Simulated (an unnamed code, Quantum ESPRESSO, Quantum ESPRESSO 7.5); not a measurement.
**Nb2CCl2 MXene, 1 layer: biaxial strain by an ASE script**

Wanted: deformation of the bands of Nb2CCl2 MXene, 1 layer, driven from Python.

Main program and level: Quantum ESPRESSO 7.5; plane-wave DFT, PBE, GBRV ultrasoft pseudopotentials (geometry by the unnamed code with PAW datasets; geometry under PBE).

### Step 1. Starting point

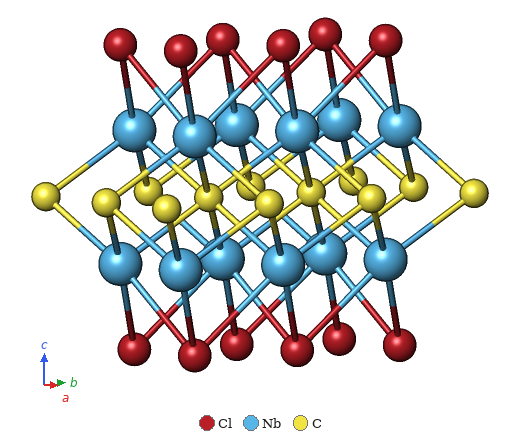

Start, viewed from the side, with the c axis up; chlorine red, niobium blue, carbon yellow. 2×3×1 cells are drawn. Some periodic images of atoms are drawn too.

The cell holds 5 atoms: 2 Cl, 2 Nb and 1 C. Its edges and angles: a = 3.151 Å, b = 3.151 Å, c = 20.905 Å, α = 90.0°, β = 90.0°, γ = 120.0°. It derives from Nb2CCl2. Vacuum lies along c.

As a file:

```cif
data_structure
_symmetry_space_group_name_H-M 'P 1'
_symmetry_Int_Tables_number 1
_cell_length_a 3.1506
_cell_length_b 3.1506
_cell_length_c 20.9046
_cell_angle_alpha 90.000
_cell_angle_beta 90.000
_cell_angle_gamma 120.000
_cell_volume 179.70
loop_
_atom_site_label
_atom_site_type_symbol
_atom_site_fract_x
_atom_site_fract_y
_atom_site_fract_z
_atom_site_occupancy
Cl1 Cl 0.33333 0.66667 0.35877 1
Nb2 Nb 0.66667 0.33333 0.44053 1
C3 C 0.00000 0.00000 0.50000 1
Nb4 Nb 0.33333 0.66667 0.55947 1
Cl5 Cl 0.66667 0.33333 0.64123 1
```

### Step 2. Relaxation with the unnamed code

A relaxation in the unnamed code fixes the structure of this slab for the runs on it.

input.yaml reads:

```yaml
crystal:
  lattice:
    - [3.150576, 0.0, 0.0]
    - [-1.575288, 2.7284788526, 0.0]
    - [0.0, 0.0, 20.9046325635]
  atoms:
    - { symbol: Cl, position: [0.3333333333, 0.6666666667, 0.3587721514] }
    - { symbol: Nb, position: [0.6666666667, 0.3333333333, 0.4405331164] }
    - { symbol: C, position: [0.0, 0.0, 0.5] }
    - { symbol: Nb, position: [0.3333333333, 0.6666666667, 0.5594668836] }
    - { symbol: Cl, position: [0.6666666667, 0.3333333333, 0.6412278486] }
kpoints:
  mp_grid: { grid: [12, 12, 1] }
hamiltonian:
  xc: pbe
scf:
  occupations: { method: fermi_dirac, width: 0.05 }
  convergence: { dr2_threshold: 1.0e-08 }
efield:
  axis: 3
  dipole_correction: true
  ramp_position: 0.97
  ramp_width: 0.04
relax:
  f_tol: 0.01
  cell: { fix: [c, alpha, beta] }
output:
  write_potential: true
  write_density: true
  volumetric_format: npy
```

The run is started by

```sh
$ dft run input.yaml --threads 2 --pin off --max-ram 4096MiB --backend cpu --events-out ev --progress --plain --runs-dir out
```

Numbers of over 12 decimals in the logs are rounded to 6 here.

Output:

```text
Warning: relax.cell: scf.convergence.dr2_threshold = 1e-8 eV is looser than the 5e-10 eV advised for a relaxation that steers and ends on the stress (1e-10 eV for each atom of the cell: 5). What an SCF threshold leaves in a stress goes as its square root, and in the free energy as the threshold itself, and one threshold admits the most on a small cell: [figures from the program's tests cut] Set scf.convergence.dr2_threshold to 5e-10 eV or tighter. The threshold is an SCF's pass mark: one that does not reach it within its budget of iterations ends unconverged, or closes short of it on a stop that the run arms, and scf.convergence.dr2_threshold's page says what that costs each kind of run
Engine: dft, aarch64-unknown-linux-gnu
Pseudopotentials: kind: paw
Pseudopotential: Cl, paw, valence charge 7, recommended cutoff 420 eV (normal), Cl.paw
Pseudopotential: Nb, paw, valence charge 13, recommended cutoff 420 eV (normal), Nb.paw
Pseudopotential: C, paw, valence charge 4, recommended cutoff 420 eV (normal), C.paw
Functional definition: PBE
  parameter kappa = 0.804
  parameter beta = 0.066725
  exchange = pbe_x(kappa = kappa, mu = beta*pi^2/3)
  correlation = pbe_c(beta = beta)
Crystal: 5 atoms, lattice volume = 179.702 Å³
Basis set: ecut = 420 eV, 3489 PW (Γ), exchange–correlation on 48×48×288 points (8 copies of the dense FFT grid, shifted against one another)
Bands: 27, of which v1, the nominal top of the filled ones, is band 22 counted from 1 (21 counted from 0)
Symmetry: 6 space group operations
k-points: 19 of 144 (time reversal used)
Non-local potential: Cl, projectors of the file, l = 0: 2, l = 1: 2, l = 2: 2
Non-local potential: Nb, projectors of the file, l = 0: 3, l = 1: 2, l = 2: 2, l = 3: 1
Non-local potential: C, projectors of the file, l = 0: 2, l = 1: 2, l = 2: 1
PAW form: soft (Blöchl's): semilocal exchange-correlation on the pseudo side does not see the compensation charge
PAW one-centre angular grid: Cl, 110 points (default); XC on 64 Gauss nodes
PAW one-centre angular grid: Nb, 590 points (default); XC on 64 Gauss nodes
PAW one-centre angular grid: C, 110 points (default); XC on 64 Gauss nodes
Initial density: superposition of atomic densities (neutral atoms: chi_scale 0, normalization atom), corrected by the library's trained network
Initial wavefunctions: pseudopotential atomic-orbital guess
Functional: x = pbe(κ = 0.804, μ = 0.219515), c = pbe(β = 0.066725)
SCF iter   1: F=—  HF=-11518.732128 eV  |F-HF|=—  |Δ(HF+E_count)|=         —  Δρ=5.73e-3  dr2=4.61e-1  ethr=1.77e-3  p=0.001 e·Å  D=8.57e-4 V/Å  ΔV_dip=-0.02 eV  dr2_dipole=4.14e-5  V_vac-E_F(+/−)=4.53/4.55 eV  ⟨swp⟩=8.7  Hψ=2907  notcnv=0
efield: sawtooth ramp at fractional position 0.9700 (set: `efield.ramp_position`, or a place that a band, a saddle search or an elastic batch's reference lends), width 0.0400; the density the first Hamiltonian is built on has a dipole p = 0.001 e·Å; the dipole correction subtracts the counter field D = 8.57e-4 V/Å, which shifts the + side's vacuum level by -0.02 eV against the − side's; the planar-averaged density in the ramp window peaks in size at 5.6e-5 e/Å³
preconditioner: auto → LDOS  [metal: Δε(μ)=0.116 eV  Ē_g=8.738 eV  σ=0.050 eV  W_gap=0.46  n_scr=14 (ndim 8)  ℏωp=14.7 eV  f_vac=0.568  D(μ)=2.96/eV (n_scr^D=10)  β→1.0]
SCF iter   2: F=—  HF=-11518.671651 eV  |F-HF|=—  |Δ(HF+E_count)|=   6.05e-2  Δρ=3.57e-3  dr2=2.40e-2  ethr=1.05e-3  p=0.000 e·Å  D=8.32e-5 V/Å  ΔV_dip=-0.00 eV  dr2_dipole=1.58e-7  V_vac-E_F(+/−)=3.44/3.45 eV  ⟨swp⟩=2.4  Hψ=924  notcnv=0  defer=1
SCF iter   3: F=—  HF=-11518.666605 eV  |F-HF|=—  |Δ(HF+E_count)|=   5.05e-3  Δρ=1.62e-3  dr2=1.14e-2  ethr=5.45e-5  p=0.000 e·Å  D=6.98e-5 V/Å  ΔV_dip=-0.00 eV  dr2_dipole=5.21e-7  V_vac-E_F(+/−)=3.55/3.55 eV  ⟨swp⟩=3.2  Hψ=1228  notcnv=0  defer=1
SCF iter   4: F=—  HF=-11518.664772 eV  |F-HF|=—  |Δ(HF+E_count)|=   1.83e-3  Δρ=5.55e-4  dr2=2.01e-3  ethr=2.60e-5  p=0.000 e·Å  D=3.13e-5 V/Å  ΔV_dip=-0.00 eV  dr2_dipole=1.32e-7  V_vac-E_F(+/−)=3.49/3.49 eV  ⟨swp⟩=2.0  Hψ=688  notcnv=0  defer=1
SCF iter   5: F=—  HF=-11518.664540 eV  |F-HF|=—  |Δ(HF+E_count)|=   2.32e-4  Δρ=1.43e-4  dr2=9.73e-5  ethr=4.58e-6  p=0.000 e·Å  D=7.42e-6 V/Å  ΔV_dip=-0.00 eV  dr2_dipole=4.27e-9  V_vac-E_F(+/−)=3.46/3.46 eV  ⟨swp⟩=2.4  Hψ=819  notcnv=0  defer=1
SCF iter   6: F=—  HF=-11518.664529 eV  |F-HF|=—  |Δ(HF+E_count)|=   1.15e-5  Δρ=3.19e-5  dr2=2.35e-6  ethr=2.21e-7  p=0.000 e·Å  D=2.12e-7 V/Å  ΔV_dip=-0.00 eV  dr2_dipole=3.41e-12  V_vac-E_F(+/−)=3.45/3.45 eV  ⟨swp⟩=2.1  Hψ=804  notcnv=0  defer=1
SCF iter   7: F=—  HF=-11518.664507 eV  |F-HF|=—  |Δ(HF+E_count)|=   2.18e-5  Δρ=7.53e-6  dr2=8.07e-8  ethr=5.35e-9  p=-0.000 e·Å  D=-3.25e-8 V/Å  ΔV_dip=0.00 eV  dr2_dipole=1.34e-11  V_vac-E_F(+/−)=3.45/3.45 eV  ⟨swp⟩=2.8  Hψ=1006  notcnv=0  defer=1
SCF iter   8: F=-11518.664507 eV  HF=-11518.664507 eV  |F-HF|=9.51e-9  |Δ(HF+E_count)|=   2.56e-7  Δρ=1.07e-6  dr2=2.23e-9  ethr=2.27e-11  p=0.000 e·Å  D=1.82e-7 V/Å  ΔV_dip=-0.00 eV  dr2_dipole=1.36e-12  V_vac-E_F(+/−)=3.45/3.45 eV  ⟨swp⟩=10.9  Hψ=4160  notcnv=0
SCF 1 converged in 8 iterations: F = -11518.664507 eV  dr2 = 2.23e-9
  greatest PAW one-centre occupation: 0.998 electrons in one spin orbital (limit 2), on the Nb atom at site 1 (counted from 0), in its partial waves of l = 0
relax step   1: F+E_penalty+E_count = -11518.66450706 eV  Δ(F+E_penalty+E_count) = +0.000e0 eV  max|allowed force component| = 3.453e0 eV/Å  Δτ_max = 0.0000 Å  P = +4.463 GPa  Ω = 179.702 Å³  fix = [c, alpha, beta]  reactions: c +1.423 GPa  (8 SCF iters, accepted)
Crystal: 5 atoms, lattice volume = 196.387 Å³
Basis set: ecut = 420 eV, 3909 PW (Γ), exchange–correlation on 48×48×288 points (8 copies of the dense FFT grid, shifted against one another)
Initial density: handed on by an earlier stage of this run
Initial wavefunctions: those handed on with the density
iter 1 solved again at ethr=6.94e-4 eV; its pass at ethr=3.10e-3 eV (dr2=3.05e-1 eV) is discarded
SCF iter   1: F=—  HF=-11519.538241 eV  |F-HF|=—  |Δ(HF+E_count)|=         —  Δρ=1.20e-2  dr2=3.06e-1  ethr=6.94e-4  p=0.000 e·Å  D=9.01e-7 V/Å  ΔV_dip=-0.00 eV  dr2_dipole=1.84e-11  V_vac-E_F(+/−)=3.72/3.72 eV  ⟨swp⟩=1.3  Hψ=3595  notcnv=0
[...]
SCF iter   4: F=—  HF=-11519.569481 eV  |F-HF|=—  |Δ(HF+E_count)|=   1.75e-4  Δρ=8.68e-5  dr2=1.53e-5  ethr=2.17e-6  p=0.000 e·Å  D=3.15e-6 V/Å  ΔV_dip=-0.00 eV  dr2_dipole=1.03e-9  V_vac-E_F(+/−)=4.14/4.14 eV  ⟨swp⟩=2.0  Hψ=796  notcnv=0
SCF iter   5: F=—  HF=-11519.569489 eV  |F-HF|=—  |Δ(HF+E_count)|=   7.55e-6  Δρ=2.55e-5  dr2=1.52e-6  ethr=3.49e-8  p=0.000 e·Å  D=1.69e-7 V/Å  ΔV_dip=-0.00 eV  dr2_dipole=2.90e-11  V_vac-E_F(+/−)=4.14/4.14 eV  ⟨swp⟩=2.9  Hψ=971  notcnv=0
SCF iter   6: F=—  HF=-11519.569465 eV  |F-HF|=—  |Δ(HF+E_count)|=   2.35e-5  Δρ=8.12e-6  dr2=1.28e-7  ethr=3.45e-9  p=0.000 e·Å  D=5.84e-7 V/Å  ΔV_dip=-0.00 eV  dr2_dipole=2.93e-13  V_vac-E_F(+/−)=4.14/4.14 eV  ⟨swp⟩=3.5  Hψ=1147  notcnv=0
SCF iter   7: F=-11519.569466 eV  HF=-11519.569466 eV  |F-HF|=6.69e-8  |Δ(HF+E_count)|=   3.29e-7  Δρ=2.29e-6  dr2=7.75e-9  ethr=2.27e-11  p=0.000 e·Å  D=4.48e-7 V/Å  ΔV_dip=-0.00 eV  dr2_dipole=2.21e-13  V_vac-E_F(+/−)=4.14/4.14 eV  ⟨swp⟩=8.7  Hψ=4099  notcnv=0
SCF 3 converged in 7 iterations: F = -11519.569466 eV  dr2 = 7.75e-9
relax step   3: F+E_penalty+E_count = -11519.56946569 eV  Δ(F+E_penalty+E_count) = -5.960e-2 eV  max|allowed force component| = 1.837e-1 eV/Å  Δτ_max = 0.0336 Å  P = -0.235 GPa  Ω = 200.670 Å³  energy of the carried Pulay correction = -4.199e-3 eV  fix = [c, alpha, beta]  reactions: c -0.261 GPa  (7 SCF iters, accepted)
[...]
relax step   4: F+E_penalty+E_count = -11519.57069180 eV  Δ(F+E_penalty+E_count) = -1.226e-3 eV  max|allowed force component| = 4.122e-3 eV/Å  Δτ_max = 0.0062 Å  P = -0.013 GPa  Ω = 200.507 Å³  energy of the carried Pulay correction = -4.168e-3 eV  fix = [c, alpha, beta]  reactions: c -0.007 GPa  (6 SCF iters, accepted)
Initial wavefunctions: pseudopotential atomic-orbital guess (no wavefunctions were taken with the density)
iter 1 solved again at ethr=5.99e-8 eV; its pass at ethr=3.10e-3 eV (dr2=2.64e-5 eV) is discarded
SCF iter   1: F=—  HF=-11519.577796 eV  |F-HF|=—  |Δ(HF+E_count)|=         —  Δρ=2.21e-4  dr2=1.97e-5  ethr=5.99e-8  p=0.000 e·Å  D=4.38e-7 V/Å  ΔV_dip=-0.00 eV  dr2_dipole=3.52e-12  V_vac-E_F(+/−)=4.16/4.16 eV  ⟨swp⟩=4.3  Hψ=4677  notcnv=0
efield: sawtooth ramp at fractional position 0.9700 (set: `efield.ramp_position`, or a place that a band, a saddle search or an elastic batch's reference lends), width 0.0400; the density the first Hamiltonian is built on has a dipole p = 0.000 e·Å; the dipole correction subtracts the counter field D = 4.38e-7 V/Å, which shifts the + side's vacuum level by -0.00 eV against the − side's; the planar-averaged density in the ramp window peaks in size at 3.7e-7 e/Å³
preconditioner: auto → LDOS  [insulator: Δε(μ)=0.185 eV  Ē_g=8.487 eV  σ=0.050 eV  W_gap=0.59  n_scr=14 (ndim 8)  ℏωp=13.9 eV  f_vac=0.580  D(μ)=1.42/eV (n_scr^D=6)  ε∞_Penn≈3.7  β→1.0]
SCF iter   2: F=—  HF=-11519.577957 eV  |F-HF|=—  |Δ(HF+E_count)|=   1.61e-4  Δρ=8.97e-5  dr2=2.21e-5  ethr=4.48e-8  p=0.000 e·Å  D=2.05e-6 V/Å  ΔV_dip=-0.00 eV  dr2_dipole=4.30e-10  V_vac-E_F(+/−)=4.16/4.16 eV  ⟨swp⟩=2.3  Hψ=876  notcnv=0
SCF iter   3: F=—  HF=-11519.577956 eV  |F-HF|=—  |Δ(HF+E_count)|=   1.91e-6  Δρ=3.25e-5  dr2=3.73e-6  ethr=4.48e-8  p=0.000 e·Å  D=3.71e-7 V/Å  ΔV_dip=-0.00 eV  dr2_dipole=3.24e-13  V_vac-E_F(+/−)=4.16/4.16 eV  ⟨swp⟩=2.0  Hψ=745  notcnv=0
SCF iter   4: F=—  HF=-11519.577928 eV  |F-HF|=—  |Δ(HF+E_count)|=   2.76e-5  Δρ=7.73e-6  dr2=1.66e-7  ethr=8.49e-9  p=0.000 e·Å  D=8.26e-9 V/Å  ΔV_dip=-0.00 eV  dr2_dipole=2.01e-11  V_vac-E_F(+/−)=4.16/4.16 eV  ⟨swp⟩=2.0  Hψ=741  notcnv=0
SCF iter   5: F=-11519.577928 eV  HF=-11519.577928 eV  |F-HF|=1.77e-9  |Δ(HF+E_count)|=   1.54e-8  Δρ=1.17e-6  dr2=4.18e-9  ethr=2.27e-11  p=0.000 e·Å  D=3.22e-7 V/Å  ΔV_dip=-0.00 eV  dr2_dipole=1.21e-14  V_vac-E_F(+/−)=4.16/4.16 eV  ⟨swp⟩=10.6  Hψ=4429  notcnv=0
SCF 5 converged in 5 iterations: F = -11519.577928 eV  dr2 = 4.18e-9
relax step   5: F+E_penalty+E_count = -11519.57792787 eV  Δ(F+E_penalty+E_count) = -7.236e-3 eV  max|allowed force component| = 4.514e-3 eV/Å  Δτ_max = 0.0000 Å  P = +0.026 GPa  Ω = 200.507 Å³  fix = [c, alpha, beta]  reactions: c +0.010 GPa  stress off target by 3.37e-2 GPa on what of the cell is left free  SCF on the basis re-selected at this cell (its energy is not comparable with the rows above)  (5 SCF iters)
basis re-selected at this cell: Δ(F+E_penalty+E_count) = -7.236e-3 eV, ΔP = +0.039 GPa vs the last step (what re-selecting the basis moved, of the pressure what is left beyond the Pulay correction that the steps carried, after the strain that the cell walked since its last selection, with what the two solves' SCF thresholds leave and, on support functions, any second-order correction that the steps lacked; it is no m [...]
SCF converged after 5 iterations
Free energy (F): -11519.577928 eV
Harris-Foulkes:  -11519.577928 eV  (|F-HF|=1.77e-9)
Internal energy: -11519.566397 eV  (E = F + TS)
E sigma→0 (E₀):  -11519.572162 eV
Entropy (-TS):   -0.011531 eV (-2.306 meV/atom)
Fermi energy:    2.761177 eV
Dipole field:    D = 0.000000 V/Å  (p = 0.000000 e·Å, saw-weighted, corrected)
Work function:   Φ+ = 4.1574 eV   Φ− = 4.1574 eV
Levels:          The Fermi level and band energies are counted from a zero that moves with the ramp; work functions are not
--- Per-component energies (eV) ---
  E_band       = -680.023622
  E_kinetic    = 1201.285421
  E_local      = -32237.027952  (includes V_loc(G=0)·N_el)
  E_nonlocal   = 321.720201
  E_hartree    = 15489.546332
  E_xc         = -614.719642
  E_vxc        = -731.469678  (∫ρ·V_xc dr)
  E_paw        = -7563.414050  (= ΣΔE_a)
  E_vpaw       = -213.624691  (= ΣTr[D̂ρ^β])
  E_aug_tail   = 0.000198  (compensation charges beyond the density's cutoff)
  E_efield     = 0.000000  (sawtooth field / dipole correction)
  E_vefield    = -0.000002  (∫n·V_field dr)
  E_ewald      = 11883.043096
  E_smearing   = -0.011531  (= −TS)
  E_closure    = -0.000000  (closes the sum)
  Σ components = -11519.577928   (vs F -11519.577928, Δ=0.00e0)
--- Forces (eV/Å), atoms counted from 1 ---
  atom   1  Cl     0.00000000     0.00000000    -0.00380262
  atom   2  Nb    -0.00000000    -0.00000000     0.00451374
  atom   3  C      0.00000000     0.00000000    -0.00000001
  atom   4  Nb     0.00000000     0.00000000    -0.00451418
  atom   5  Cl    -0.00000000    -0.00000000     0.00380272
  max |Σ_I F_I| component: 3.63e-7 eV/Å
--- Stress (GPa, compression-positive) ---
        0.033679       0.000000      -0.000000
        0.000000       0.033679       0.000000
       -0.000000       0.000000       0.009617
  P = ⅓ Tr σ = 0.0257 GPa (0.257 kbar)
--- Band table (eV; the first three rows and the last of 19) ---
  k-point 0: bands = [... 18 lower, -0.4592, -0.4592, 1.0530, 1.0530, 2.4303, 3.7113, 3.7113, 4.2442, ... 1 higher]
  k-point 1: bands = [... 18 lower, -0.8795, -0.6110, 0.9758, 1.2288, 2.4470, 3.5084, 3.7329, 4.2230, ... 1 higher]
  k-point 2: bands = [... 18 lower, -1.4813, -0.8812, 0.6315, 1.6408, 2.4956, 3.3441, 3.8085, 4.3005, ... 1 higher]
  k-point 18: bands = [... 18 lower, -1.9902, -1.2227, 1.8911, 2.1714, 2.1714, 4.4738, 4.5476, 4.5476, ... 1 higher]
--- Relaxed structure (4 steps of the walk, 4 accepted, 1 SCFs on fresh bases) ---
  F+E_penalty+E_count = -11519.57792787 eV   max|allowed force component| = 4.514e-3 eV/Å   (the final SCF, on the basis selected at the relaxed cell)
  cell:  # Å, volume = 200.5071 Å³
    - [3.327961, 0.0, 0]
    - [-1.663981, 2.882099, 0]
    - [0, 0, 20.9046325635]
  atoms:
    - { symbol: Cl, position: [0.333333, 0.666667, 0.362514] }
    - { symbol: Nb, position: [0.666667, 0.333333, 0.448526] }
    - { symbol: C, position: [0, 0, 0.500000] }
    - { symbol: Nb, position: [0.333333, 0.666667, 0.551474] }
    - { symbol: Cl, position: [0.666667, 0.333333, 0.637486] }
```

Elapsed: 17 s, on 2 threads of Arm Neoverse V2, shared host; peak memory 0.45 GiB.

The steps of the relaxation:

| step | energy less that of the first step (eV) | largest force component (eV/Å) | pressure (GPa) | volume (Å³) |
| --- | --- | --- | --- | --- |
| 1 | 0.0000 | 3.4531 | 4.46 | 179.70 |
| 2 | -0.8454 | 1.2587 | 1.80 | 196.39 |
| 3 | -0.9050 | 0.1837 | -0.24 | 200.67 |
| 4 | -0.9062 | 0.0041 | -0.01 | 200.51 |
| 5* | -0.9134 | 0.0045 | 0.03 | 200.51 |

Relaxation steps marked * repeat the geometry before them on a plane-wave basis chosen anew for their cell, so energy and pressure can jump there.

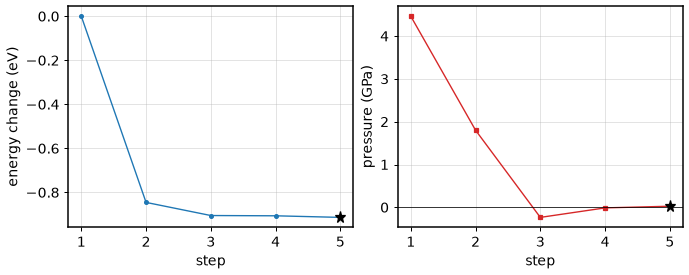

Energy and pressure along the relaxation. Stars mark steps on a basis chosen anew.

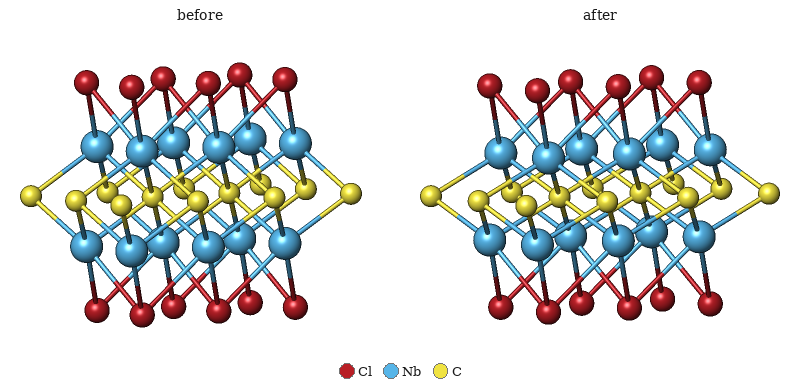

Before and after, at one scale.

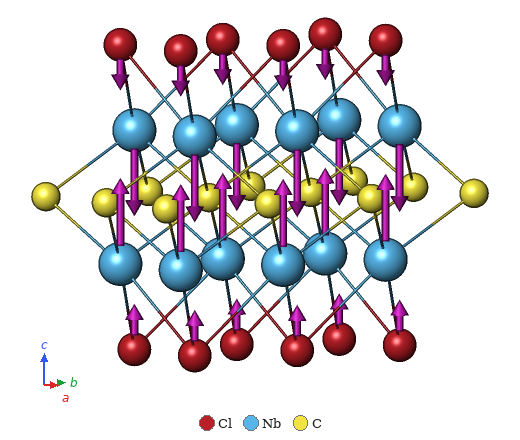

Displacements in the relaxation, exaggerated, measured against the changing cell; the longest in the cell stands for 0.17 Å. 2×3×1 cells are drawn. Some periodic images of atoms are drawn too.

| cell as run | before | after | change |
| --- | --- | --- | --- |
| a (Å) | 3.151 | 3.328 | +5.6 % |
| b (Å) | 3.151 | 3.328 | +5.6 % |

The atoms that moved most (Å, along periodic axes as changes of fractional coordinates times the final cell, across vacuum about the mean position):

| atom | dx | dy | dz | length |
| --- | --- | --- | --- | --- |
| Nb4 | 0.000 | 0.000 | -0.167 | 0.167 |
| Nb2 | 0.000 | 0.000 | 0.167 | 0.167 |
| Cl1 | 0.000 | 0.000 | 0.078 | 0.078 |
| Cl5 | 0.000 | 0.000 | -0.078 | 0.078 |

The relaxed structure:

```xyz
5
Lattice="3.3280 0.0000 0.0000 -1.6640 2.8821 0.0000 0.0000 0.0000 20.9046" Properties=species:S:1:pos:R:3
Cl    0.0000    1.9214    7.5782
Nb    1.6640    0.9607    9.3763
C     0.0000    0.0000   10.4523
Nb    0.0000    1.9214   11.5284
Cl    1.6640    0.9607   13.3264
```

This step gave:

```
free energy                     : -11519.5779 eV
energy at zero smearing         : -11519.5722 eV
smearing term TS                : 0.01153 eV
Fermi energy                    : 2.761 eV
symmetry operations             : 6
work function of the upper face : 4.157 eV
work function of the lower face : 4.157 eV
dipole along the normal         : 1.93e-7 e·Å
```

(Part 1 of 2 ends here.)

[Logs are printed without paths, hosts, clocks, repeated set-up lines and the standing remarks that a program may print on its own settings, such as how far it seeks lower states.]

[Hosts, paths, dates, database ids (printed as entryN), source tags and the programs' standing remarks are cut or masked in the printed files.]

[Maps of the electrostatic potential energy from the unnamed code leave out the sawtooth potential of an applied field or a dipole correction, so their vacuum need not be flat; planar profiles and work functions include it.]
